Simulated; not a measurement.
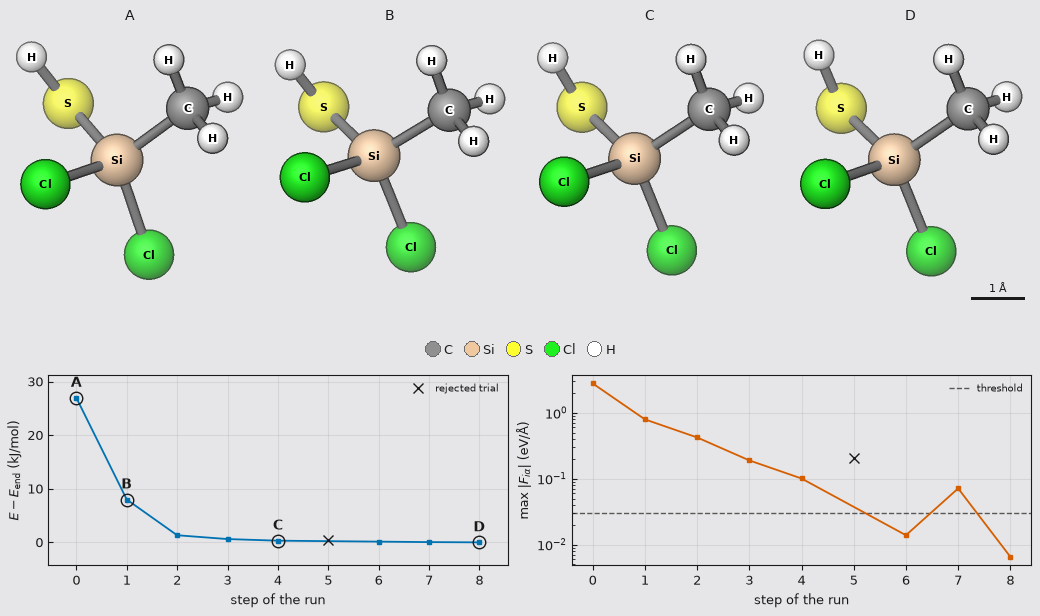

Frames of a relaxation of CH4Cl2SSi (coarse preliminary run), marked on the history of the run. A ball-and-stick model, seen at a tilt.

The start comes from a force field.

These are results of RKS PBE-D4/def2-SVP, not measurements.

Input file:
```yaml
crystal:
  periodic: [false, false, false]
  atoms:
    - {symbol: C, position_ang: [-1.147400, -0.306700, -0.006800]}
    - {symbol: Si, position_ang: [0.524800, 0.218400, -0.423400]}
    - {symbol: S, position_ang: [1.878000, -0.856100, 0.782000]}
    - {symbol: Cl, position_ang: [1.004500, -0.100300, -2.400300]}
    - {symbol: Cl, position_ang: [0.799400, 2.217000, -0.136300]}
    - {symbol: H, position_ang: [-1.366800, -1.312800, -0.196200]}
    - {symbol: H, position_ang: [-1.407900, -0.059300, 1.034800]}
    - {symbol: H, position_ang: [-1.881000, 0.306000, -0.634800]}
    - {symbol: H, position_ang: [1.684900, -0.152500, 1.963900]}
basis:
  gaussian: {orbitals: def2-SVP}
hamiltonian: {xc: pbe, dispersion: d4}
relax: {f_tol: 0.03, max_steps: 200}
```

Launched with:
```bash
dft run in.yaml --threads 4 --pin off --events-out ev --progress --plain --max-ram 10444MiB
```

Describe the path.

Answer. S3 moves most after the best rigid fit: 0.18 Å. Largest moves by element: S 0.18 Å, H 0.16 Å, Cl 0.12 Å, C 0.08 Å, Si 0.05 Å. Near-neighbour distances that change, for instance: C1–Si2 1.802 → 1.867 Å, C1–H6 1.047 → 1.108 Å, Si2–Cl5 2.038 → 2.082 Å, Si2–S3 2.107 → 2.148 Å. Bond angles that change, for instance: C1–Si2–S3 108.4° → 114.3°, Si2–C1–H6 115.6° → 110.0°, Si2–S3–H9 98.0° → 93.2°. The energy falls by 27.0 kJ/mol in 7 accepted moves (8 points after the start). The largest force component goes from 2.8 to 0.0065 eV/Å. The line search rejected the trial step at point 5 of the run, counted from 0. The forces were under the threshold at step 6 (counted from 0), but the run went on from there. The run took 11 s on 4 threads of Arm Neoverse V2, with other jobs on the host. From step 0 to 1: S and Cl atoms move most (0.19 Å), energy −19.0 kJ/mol. From step 1 to 4: H9 moves most (0.15 Å), energy −7.68 kJ/mol. From step 4 to 8: H9 moves most (0.13 Å), energy −0.31 kJ/mol.

```csv
step,"E − E(0), kJ/mol","largest force component, eV/Å",note
0,0.00,2.8013,
1,-18.97,0.7964,
2,-25.64,0.4234,
3,-26.35,0.1897,
4,-26.65,0.1008,
5,-26.59,0.2096,rejected
6,-26.83,0.0139,
7,-26.92,0.0712,
8,-26.96,0.0065,
```
